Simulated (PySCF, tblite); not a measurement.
# C₃GaN₃: Lewis adducts, NMR shifts, part 2 of 4

tblite 0.8.0 and PySCF 2.14.0. Atoms count from 0. Earlier steps stand in the parts before.

## 9. Relaxing the molecule with GFN2-xTB

This step treats C₃FGaN₃−, `N#[C][Ga-]([F])([C]#N)[C]#N`.

The job: settings as JSON, then the geometry in Å.

```
{"job": {"kind": "relax", "xc": "GFN2-xTB", "basis": "xTB"}, "charge": -1, "multiplicity": 1}
N     -2.141300    -2.171600     0.266900
C     -1.356700    -1.334400     0.145600
Ga     0.015700    -0.003300    -0.001600
C      1.766100    -0.472800    -0.550000
N      2.840200    -0.787600    -0.838300
C     -0.432300     1.834700     0.332800
N     -0.677900     2.954500     0.536600
F     -0.340300     0.106900    -1.844100
```

Output:

```text
step      E/eV     max force
  0    -579.41940    2.513
  1    -579.37087    6.281
  2    -579.64839    1.598
  3    -579.81634    1.478
  4    -579.84073    4.067
  5    -579.95724    1.662
  6    -579.98787    1.206
  7    -580.01017    1.662
  8    -580.04148    0.583
  9    -580.05071    0.434
 10    -580.06906    0.495
 11    -580.08845    0.712
 12    -580.11823    0.945
 13    -580.15016    1.045
 14    -580.18599    0.778
 15    -580.20551    0.367
 16    -580.21651    0.424
 17    -580.24085    0.785
 18    -580.26861    0.552
 19    -580.26552    1.249
 20    -580.27579    0.412
 21    -580.27793    0.180
 22    -580.27867    0.085
 23    -580.27896    0.051
 24    -580.27914    0.049
 25    -580.27947    0.068
 26    -580.27970    0.087
 27    -580.28013    0.084
 28    -580.28039    0.044
 29    -580.28050    0.027
 30    -580.28055    0.029
 31    -580.28059    0.038
 32    -580.28068    0.046
 33    -580.28079    0.043
 34    -580.28087    0.020
 35    -580.28090    0.017
 36    -580.28091    0.020
 37    -580.28092    0.022
 38    -580.28094    0.021
 39    -580.28097    0.018
 40    -580.28098    0.013
 41    -580.28099    0.006
```

Hardware: 1 thread of Arm Neoverse V2, shared host.

Step by step: (not every step is listed) (the energy doesn't fall at every step)

```tsv
step	energy from step 0 (eV)	largest force (eV/Å)
0	0.0000	2.5133
1	0.0485	6.2813
2	-0.2290	1.5977
3	-0.3969	1.4780
4	-0.4213	4.0666
5	-0.5378	1.6622
6	-0.5685	1.2061
7	-0.5908	1.6623
8	-0.6221	0.5827
10	-0.6497	0.4948
12	-0.6988	0.9451
14	-0.7666	0.7784
16	-0.7971	0.4242
18	-0.8492	0.5521
20	-0.8564	0.4125
22	-0.8593	0.0852
24	-0.8597	0.0487
26	-0.8603	0.0871
28	-0.8610	0.0445
30	-0.8611	0.0288
32	-0.8613	0.0463
34	-0.8615	0.0204
36	-0.8615	0.0203
37	-0.8615	0.0222
38	-0.8615	0.0208
39	-0.8616	0.0180
40	-0.8616	0.0135
41	-0.8616	0.0062
```

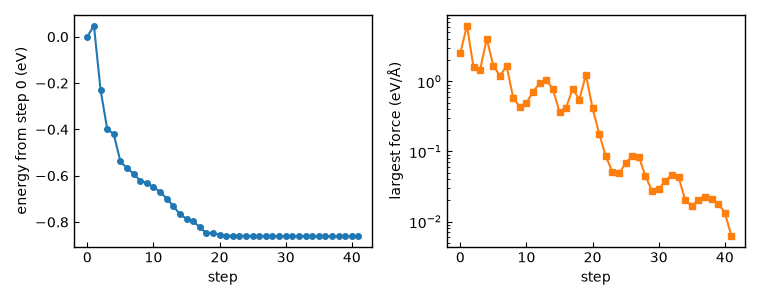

Energy and force, step by step.

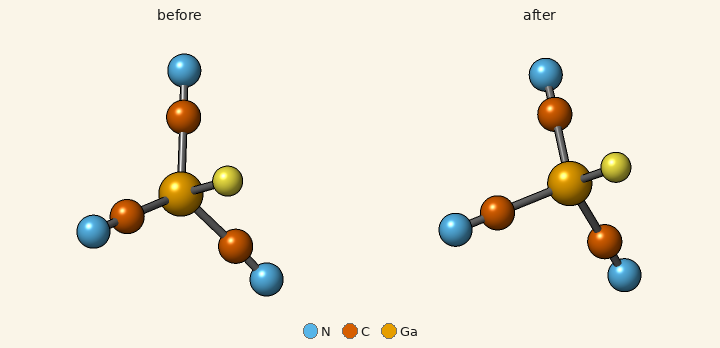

Before and after, at one scale.

Distances of close pairs at the start and the end, largest changes first:

```tsv
bond	before (Å)	after (Å)	change (Å)
Ga2–F7	1.880	1.766	-0.114
Ga2–C3	1.893	1.993	+0.099
C1–Ga2	1.918	1.993	+0.075
Ga2–C5	1.921	1.992	+0.071
C5–N6	1.164	1.151	-0.013
C3–N4	1.156	1.151	-0.005
N0–C1	1.154	1.151	-0.003
```

The next job starts from the end point, and lists it.

## 10. Infrared spectrum with GFN2-xTB

The job: settings as JSON, then the geometry in Å.

```
{"job": {"kind": "ir", "xc": "GFN2-xTB", "basis": "xTB"}, "charge": -1, "multiplicity": 1}
N     -1.975989    -2.134728     0.640710
C     -1.307969    -1.332316     0.156373
Ga    -0.142167     0.063407    -0.658322
C      1.765490    -0.490678    -0.499892
N      2.866224    -0.809406    -0.392752
C     -0.410961     1.789949     0.298705
N     -0.561710     2.779806     0.866251
F     -0.559453     0.260360    -2.363062
```

Output:

```text
mode    cm-1     km/mol
  1      66.8      4.18
  2      67.0      4.18
  3      75.4     17.63
  4     118.0     18.56
  5     118.2     18.56
  6     194.1      0.00
  7     234.1      2.69
  8     234.5      2.67
  9     287.1      6.62
 10     287.3      6.70
 11     288.3      6.42
 12     344.4      0.15
 13     415.7     80.93
 14     416.0     80.88
 15     449.1     97.48
 16    2300.7     45.55
 17    2300.8     45.58
 18    2302.1      7.24
ZPE 62.801  H(298)-E 93.460  G(298)-E -29.880 kJ/mol  S 413.68 J/(mol K)
```

Which atoms move in the most intense modes:

```tsv
cm⁻¹	km/mol	atoms
75	17.6	N4 24 %, N6 23 %, N0 23 %, Ga2 22 %
118	18.6	F7 56 %, N6 13 %, Ga2 11 %
118	18.6	F7 56 %, N4 14 %, Ga2 11 %
416	80.9	Ga2 36 %, N4 19 %, N0 16 %, C3 15 %
416	80.9	Ga2 36 %, N6 24 %, C5 18 %
449	97.5	F7 72 %, Ga2 25 %
2301	45.5	C1 40 %, N0 32 %, C3 11 %
2301	45.6	C5 29 %, C3 26 %, N6 23 %, N4 20 %
```

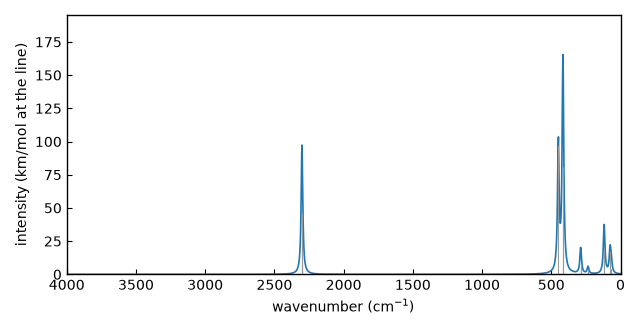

The infrared spectrum from these modes, unscaled. Lines are broadened to a width of 14 cm⁻¹ (Lorentzian).

## 11. Relaxing the molecule at PBE0-D3(BJ)/ma-def2-SVP

This step treats C3FGaN3−, `N#[C][Ga-]([F])([C]#N)[C]#N`.

Settings changed since step 10:

```diff
@@ -1,2 +1,2 @@
-{"job": {"kind": "ir", "xc": "GFN2-xTB", "basis": "xTB"}, "charge": -1, "multiplicity": 1}
+{"job": {"xc": "PBE0", "basis": "ma-def2-SVP", "d3": "d3bj", "grid": 1, "kind": "geom"}, "charge": -1, "multiplicity": 1}
 N     -1.975989    -2.134728     0.640710
```

Output:

```text
step   0  E = -2302.23209705  max force = 0.029300
step   1  E = -2302.23303970  max force = 0.012590
step   2  E = -2302.23342703  max force = 0.003614
step   3  E = -2302.23345701  max force = 0.000898
step   4  E = -2302.23346696  max force = 0.001133
step   5  E = -2302.23346984  max force = 0.000879
step   6  E = -2302.23347950  max force = 0.000221
optimisation converged
```

It took 62 s on 1 thread of Arm Neoverse V2, shared host; peak memory 0.61 GiB.

Relaxation path:

```tsv
step	energy from step 0 (eV)	largest force component (eV/Å)
0	0.0000	1.5067
1	-0.0257	0.6474
2	-0.0362	0.1858
3	-0.0370	0.0462
4	-0.0373	0.0583
5	-0.0374	0.0452
6	-0.0376	0.0114
```

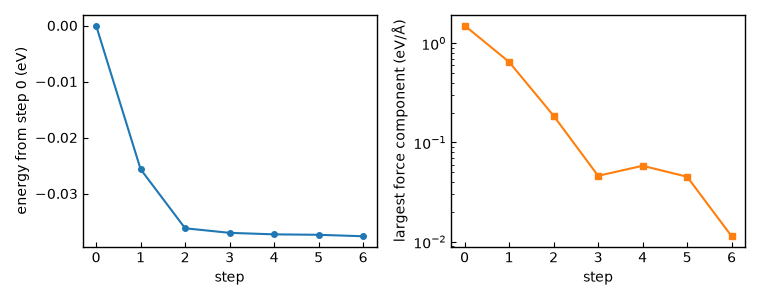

Energy and largest force along the relaxation.

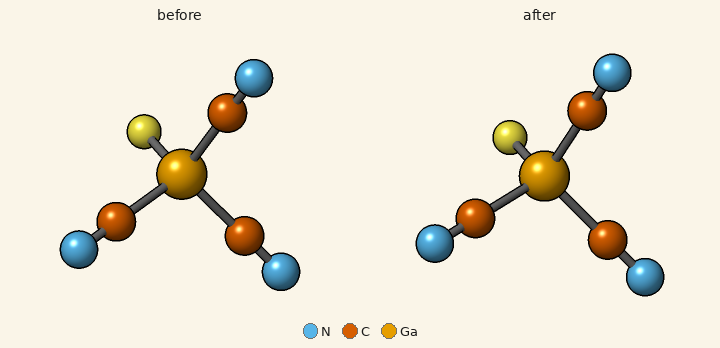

The geometry before (left) and after (right).

Close pairs (by a distance rule), those that changed most:

```tsv
bond	before (Å)	after (Å)	change (Å)
Ga2–F7	1.766	1.797	+0.031
Ga2–C3	1.993	1.979	-0.014
C1–Ga2	1.993	1.979	-0.013
Ga2–C5	1.992	1.979	-0.013
N0–C1	1.151	1.162	+0.011
C3–N4	1.151	1.162	+0.011
C5–N6	1.151	1.162	+0.011
```

The final coordinates are the input of the step that follows.

```tsv
at the end point	value
point group (found at 0.08 Å tolerance)	C3v
rotational constants (GHz, main isotopes)	1.400, 1.392, 1.016
```

## 12. Single point (C3FGaN3−): wB97X-D3(BJ)/ma-def2-SVP

Geometry: PBE0-D3(BJ)/ma-def2-SVP.

The job: settings as JSON, then the geometry in Å.

```
{"job": {"kind": "sp", "xc": "wB97X", "basis": "ma-def2-SVP", "d3": "d3bj", "grid": 2}, "charge": -1, "multiplicity": 1}
N     -2.040159    -2.145062     0.492331
C     -1.339949    -1.316269     0.076732
Ga    -0.137186     0.093206    -0.619640
C      1.741174    -0.527718    -0.572231
N      2.846176    -0.885691    -0.545629
C     -0.341789     1.743201     0.453947
N     -0.469942     2.709602     1.086002
F     -0.583688     0.455345    -2.322708
```

Output:

```text
coarse grid: 43616 points
cycle   1  E = -2302.7750682127  dE = -7.478e-02  |g| = 9.647e-01  |ddm| = 4.119e+00
cycle   2  E = -2302.5880035174  dE =  1.871e-01  |g| = 1.451e+00  |ddm| = 2.224e+00
cycle   3  E = -2302.9655845590  dE = -3.776e-01  |g| = 9.878e-02  |ddm| = 1.050e+00
cycle   4  E = -2302.9666601895  dE = -1.076e-03  |g| = 7.641e-02  |ddm| = 2.031e-01
cycle   5  E = -2302.9677426068  dE = -1.082e-03  |g| = 8.842e-03  |ddm| = 9.101e-02
cycle   6  E = -2302.9677618416  dE = -1.923e-05  |g| = 5.255e-03  |ddm| = 2.629e-02
cycle   7  E = -2302.9677662612  dE = -4.420e-06  |g| = 7.207e-04  |ddm| = 7.685e-03
final grid: 91496 points
cycle   8  E = -2302.9676975509  dE = -1.962e-07  |g| = 4.852e-04  |ddm| = 2.773e-03
cycle   9  E = -2302.9676975728  dE = -2.181e-08  |g| = 4.301e-04  |ddm| = 1.169e-03
cycle  10  E = -2302.9676975956  dE = -2.282e-08  |g| = 5.991e-05  |ddm| = 3.846e-04
cycle  11  E = -2302.9676975969  dE = -1.289e-09  |g| = 2.715e-05  |ddm| = 1.338e-04
converged SCF energy = -2302.9676975969
```

Wall time 12 s (1 thread of Arm Neoverse V2, shared host); peak memory 0.77 GiB.

## 13. Relaxing the molecule with GFN2-xTB

This step treats C₃H₃GaN₄, `N#[C][Ga-]([NH3+])([C]#N)[C]#N`.

The job: settings as JSON, then the geometry in Å.

```
{"job": {"kind": "relax", "xc": "GFN2-xTB", "basis": "xTB"}, "charge": 0, "multiplicity": 1}
N     -2.141300    -2.171600     0.266900
C     -1.356700    -1.334400     0.145600
Ga     0.015700    -0.003300    -0.001600
C      1.766100    -0.472800    -0.550000
N      2.840200    -0.787600    -0.838300
C     -0.432300     1.834700     0.332800
N     -0.677900     2.954500     0.536600
N      0.604800    -0.423800     1.887400
H      0.232200    -1.337800     2.182900
H      1.598300    -0.480100     1.950400
H      0.264800     0.269200     2.533400
```

Output:

```text
step      E/eV     max force
  0    -562.14054    2.596
  1    -562.00071    6.875
  2    -562.26169    0.828
  3    -562.30533    1.075
  4    -562.38238    2.541
  5    -562.43520    1.584
  6    -562.45587    0.727
  7    -562.46173    1.729
  8    -562.48010    0.728
  9    -562.48837    0.373
 10    -562.49449    0.326
 11    -562.50029    0.373
 12    -562.50804    0.428
 13    -562.51408    0.268
 14    -562.51828    0.230
 15    -562.52129    0.230
 16    -562.52386    0.256
 17    -562.52664    0.202
 18    -562.53062    0.267
 19    -562.53692    0.381
 20    -562.54498    0.519
 21    -562.55331    0.544
 22    -562.56226    0.290
 23    -562.56852    0.349
 24    -562.57857    0.426
 25    -562.57963    1.473
 26    -562.59537    0.532
 27    -562.59968    0.160
 28    -562.60039    0.172
 29    -562.60069    0.068
 30    -562.60093    0.075
 31    -562.60148    0.102
 32    -562.60208    0.150
 33    -562.60254    0.077
 34    -562.60269    0.044
 35    -562.60275    0.048
 36    -562.60280    0.047
 37    -562.60307    0.045
 38    -562.60325    0.034
 39    -562.60344    0.031
 40    -562.60351    0.027
 41    -562.60354    0.020
 42    -562.60358    0.014
 43    -562.60363    0.016
 44    -562.60366    0.022
 45    -562.60370    0.025
 46    -562.60377    0.028
 47    -562.60391    0.032
 48    -562.60424    0.039
 49    -562.60488    0.072
 50    -562.60568    0.096
 51    -562.60682    0.088
 52    -562.60733    0.066
 53    -562.60757    0.070
 54    -562.60804    0.096
 55    -562.60866    0.095
 56    -562.61002    0.095
 57    -562.61087    0.039
 58    -562.61103    0.093
 59    -562.61125    0.063
 60    -562.61138    0.045
 61    -562.61151    0.043
 62    -562.61188    0.074
 63    -562.61231    0.074
 64    -562.61289    0.052
 65    -562.61312    0.044
 66    -562.61321    0.041
 67    -562.61327    0.020
 68    -562.61332    0.027
 69    -562.61349    0.049
 70    -562.61371    0.080
 71    -562.61404    0.071
 72    -562.61437    0.079
 73    -562.61467    0.050
 74    -562.61482    0.038
 75    -562.61488    0.046
 76    -562.61495    0.023
 77    -562.61504    0.024
 78    -562.61523    0.038
 79    -562.61544    0.046
 80    -562.61571    0.051
 81    -562.61601    0.058
 82    -562.61640    0.072
 83    -562.61678    0.066
 84    -562.61699    0.098
 85    -562.61734    0.059
 86    -562.61754    0.023
 87    -562.61769    0.019
 88    -562.61775    0.025
 89    -562.61781    0.023
 90    -562.61788    0.019
 91    -562.61792    0.011
 92    -562.61794    0.019
 93    -562.61796    0.015
 94    -562.61799    0.017
 95    -562.61802    0.011
 96    -562.61803    0.010
```

Hardware: 1 thread of Arm Neoverse V2, shared host.

The steps of the relaxation: (not every step is listed) (the energy doesn't fall at every step)

```tsv
step	energy from step 0 (eV)	largest force (eV/Å)
0	0.0000	2.5959
1	0.1398	6.8753
2	-0.1212	0.8279
3	-0.1648	1.0746
4	-0.2418	2.5406
5	-0.2947	1.5838
6	-0.3153	0.7266
7	-0.3212	1.7290
8	-0.3396	0.7277
16	-0.3833	0.2558
24	-0.4380	0.4264
32	-0.4615	0.1502
40	-0.4630	0.0268
48	-0.4637	0.0389
56	-0.4695	0.0949
64	-0.4724	0.0524
72	-0.4738	0.0790
80	-0.4752	0.0514
88	-0.4772	0.0245
91	-0.4774	0.0114
92	-0.4774	0.0187
93	-0.4774	0.0148
94	-0.4774	0.0166
95	-0.4775	0.0109
96	-0.4775	0.0098
```

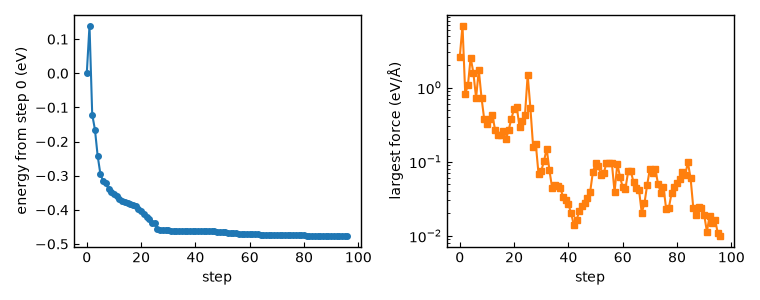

Energy and force, step by step.

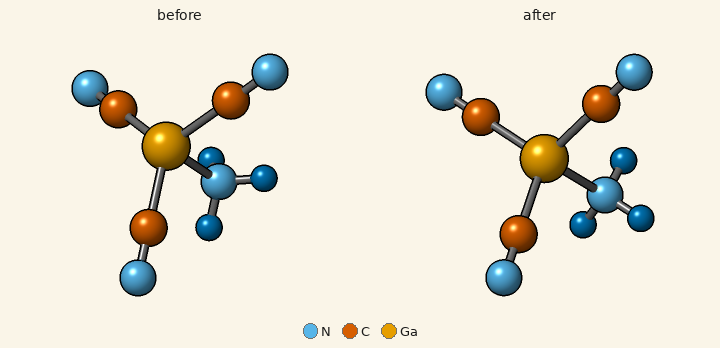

The geometry before (left) and after (right).

Close pairs (by a distance rule), those that changed most:

```tsv
bond	before (Å)	after (Å)	change (Å)
Ga2–N7	2.023	2.158	+0.135
Ga2–C3	1.893	1.975	+0.081
C1–Ga2	1.918	1.976	+0.058
Ga2–C5	1.921	1.975	+0.054
N7–H9	0.997	1.023	+0.026
N7–H10	1.007	1.023	+0.017
C5–N6	1.164	1.148	-0.016
C3–N4	1.156	1.148	-0.007
```

The next job starts from the end point, and lists it.

## 14. Vibrational analysis with GFN2-xTB

The job: settings as JSON, then the geometry in Å.

```
{"job": {"kind": "ir", "xc": "GFN2-xTB", "basis": "xTB"}, "charge": 0, "multiplicity": 1}
N     -2.359202    -2.003846    -0.128889
C     -1.454580    -1.306803    -0.008118
Ga     0.088212    -0.088498     0.188198
C      1.729417    -0.580035    -0.793921
N      2.682101    -0.853998    -1.373676
C     -0.329751     1.841228     0.249783
N     -0.575286     2.962571     0.284522
N      0.661229    -0.439077     2.239192
H      0.932866    -1.411323     2.404967
H      1.451567     0.151178     2.510895
H     -0.112683    -0.224431     2.873187
```

Output:

```text
mode    cm-1     km/mol
  1      60.1     28.83
  2      61.0     15.71
  3      61.9     14.69
  4      71.3      0.35
  5      72.2      0.10
  6      93.5      0.00
  7     201.0      0.21
  8     201.1      0.16
  9     202.7      0.39
 10     264.7     22.56
 11     282.6      3.60
 12     284.1      3.79
 13     287.5     12.21
 14     358.1     11.70
 15     425.5      0.14
 16     426.4      0.04
 17     465.2    172.38
 18     466.8    173.16
 19    1256.8    251.83
 20    1468.0     48.62
 21    1468.2     48.85
 22    2306.6     36.09
 23    2306.7     35.34
 24    2308.3      1.35
 25    3301.4     49.30
 26    3303.0     21.49
 27    3305.6     21.95
ZPE 151.389  H(298)-E 186.698  G(298)-E 51.751 kJ/mol  S 452.61 J/(mol K)
```

Hardware: 1 thread of Arm Neoverse V2, shared host.

The strongest bands and the atoms that carry them (share of the mass-weighted mode):

```tsv
cm⁻¹	km/mol	atoms
465	172.4	H8 29 %, Ga2 21 %, H9 13 %
467	173.2	H10 26 %, Ga2 21 %, H9 19 %
1257	251.8	H10 28 %, H9 28 %, H8 28 %, N7 15 %
1468	48.6	H8 54 %, H9 20 %, H10 20 %
1468	48.9	H10 43 %, H9 43 %
2307	36.1	C1 39 %, N0 31 %, C3 12 %
2307	35.3	C5 28 %, C3 27 %, N6 22 %, N4 21 %
3301	49.3	H10 67 %, H9 22 %
```

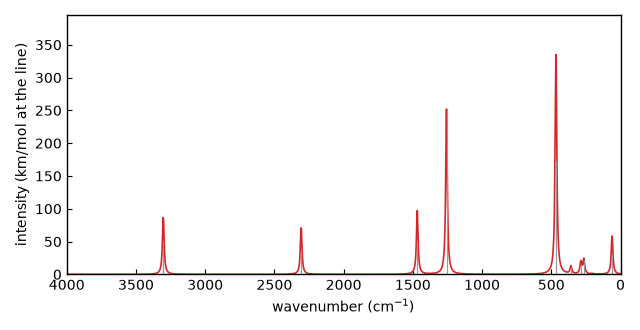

The infrared spectrum from these modes, unscaled. Lines are broadened to a width of 14 cm⁻¹ (Lorentzian).

## 15. Geometry optimisation at PBE0-D3(BJ)/ma-def2-SVP

This step treats C3H3GaN4, `N#[C][Ga-]([NH3+])([C]#N)[C]#N`.

Settings changed since step 14:

```diff
@@ -1,2 +1,2 @@
-{"job": {"kind": "ir", "xc": "GFN2-xTB", "basis": "xTB"}, "charge": 0, "multiplicity": 1}
+{"job": {"xc": "PBE0", "basis": "ma-def2-SVP", "d3": "d3bj", "grid": 1, "kind": "geom"}, "charge": 0, "multiplicity": 1}
 N     -2.359202    -2.003846    -0.128889
```

Output:

```text
step   0  E = -2258.87445201  max force = 0.040328
step   1  E = -2258.87751899  max force = 0.008578
step   2  E = -2258.87819969  max force = 0.002044
step   3  E = -2258.87828161  max force = 0.001355
step   4  E = -2258.87841111  max force = 0.000670
step   5  E = -2258.87843811  max force = 0.000601
step   6  E = -2258.87844823  max force = 0.000256
optimisation converged
```

Wall time 81 s (1 thread of Arm Neoverse V2, shared host); peak memory 0.7 GiB.

Relaxation path:

```tsv
step	energy from step 0 (eV)	largest force component (eV/Å)
0	0.0000	2.0737
1	-0.0835	0.4411
2	-0.1020	0.1051
3	-0.1042	0.0697
4	-0.1077	0.0345
5	-0.1085	0.0309
6	-0.1087	0.0132
```

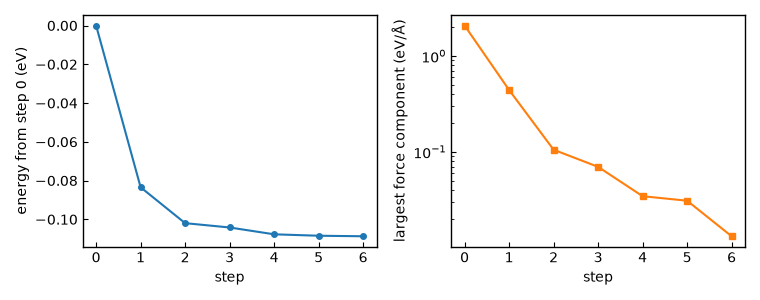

Energy and largest force along the relaxation.

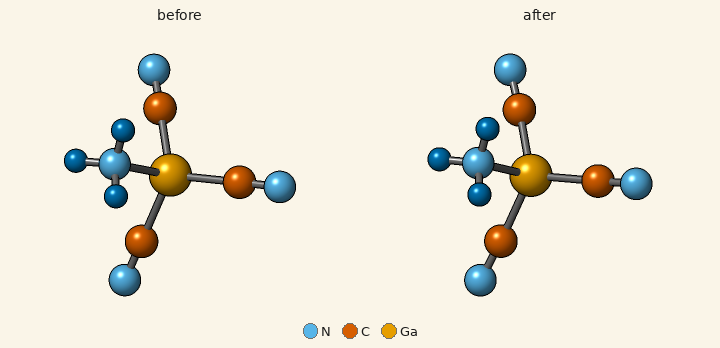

Before and after, at one scale.

Distances of close pairs at the start and the end, largest changes first:

```tsv
bond	before (Å)	after (Å)	change (Å)
Ga2–N7	2.158	2.068	-0.090
C1–Ga2	1.976	1.942	-0.034
Ga2–C3	1.975	1.941	-0.033
Ga2–C5	1.975	1.942	-0.033
C3–N4	1.148	1.160	+0.012
N0–C1	1.148	1.160	+0.012
C5–N6	1.148	1.160	+0.012
N7–H9	1.023	1.022	-0.001
```

The next job starts from the end point, and lists it.

```tsv
at the end point	value
point group (found at 0.08 Å tolerance)	C3v
rotational constants (GHz, main isotopes)	1.429, 1.418, 0.954
dipole moment (D)	7.07
```

## 16. Single point (C₃H₃GaN₄): wB97X-D3(BJ)/ma-def2-SVP

Geometry: PBE0-D3(BJ)/ma-def2-SVP.

The job: settings as JSON, then the geometry in Å.

```
{"job": {"kind": "sp", "xc": "wB97X", "basis": "ma-def2-SVP", "d3": "d3bj", "grid": 2}, "charge": 0, "multiplicity": 1}
N     -2.295747    -2.057156     0.003500
C     -1.422210    -1.293628     0.010420
Ga     0.070367    -0.061491     0.165196
C      1.702717    -0.531540    -0.774525
N      2.713873    -0.830431    -1.258725
C     -0.344012     1.830380     0.307618
N     -0.564602     2.957116     0.474837
N      0.638410    -0.441558     2.116816
H      0.911274    -1.418637     2.242570
H      1.432142     0.140579     2.392526
H     -0.127771    -0.248064     2.765328
```

Output:

```text
coarse grid: 50856 points
cycle   1  E = -2259.4221563568  dE =  2.249e-01  |g| = 8.473e-01  |ddm| = 4.507e+00
cycle   2  E = -2259.2616009871  dE =  1.606e-01  |g| = 1.303e+00  |ddm| = 2.268e+00
cycle   3  E = -2259.5954961509  dE = -3.339e-01  |g| = 9.985e-02  |ddm| = 1.014e+00
cycle   4  E = -2259.5965273913  dE = -1.031e-03  |g| = 7.828e-02  |ddm| = 2.335e-01
cycle   5  E = -2259.5974644010  dE = -9.370e-04  |g| = 5.269e-03  |ddm| = 9.461e-02
cycle   6  E = -2259.5974794896  dE = -1.509e-05  |g| = 1.648e-03  |ddm| = 2.767e-02
cycle   7  E = -2259.5974805182  dE = -1.029e-06  |g| = 7.570e-04  |ddm| = 5.515e-03
final grid: 107000 points
cycle   8  E = -2259.5974490050  dE = -8.801e-08  |g| = 6.539e-04  |ddm| = 2.054e-03
cycle   9  E = -2259.5974489942  dE =  1.085e-08  |g| = 7.417e-04  |ddm| = 1.062e-03
cycle  10  E = -2259.5974491012  dE = -1.070e-07  |g| = 1.287e-04  |ddm| = 5.759e-04
cycle  11  E = -2259.5974491052  dE = -4.081e-09  |g| = 3.713e-05  |ddm| = 1.095e-04
converged SCF energy = -2259.5974491052
```

It took 9.1 s on 1 thread of Arm Neoverse V2, shared host; peak memory 0.9 GiB.

(Part 2 of 4 ends here.)
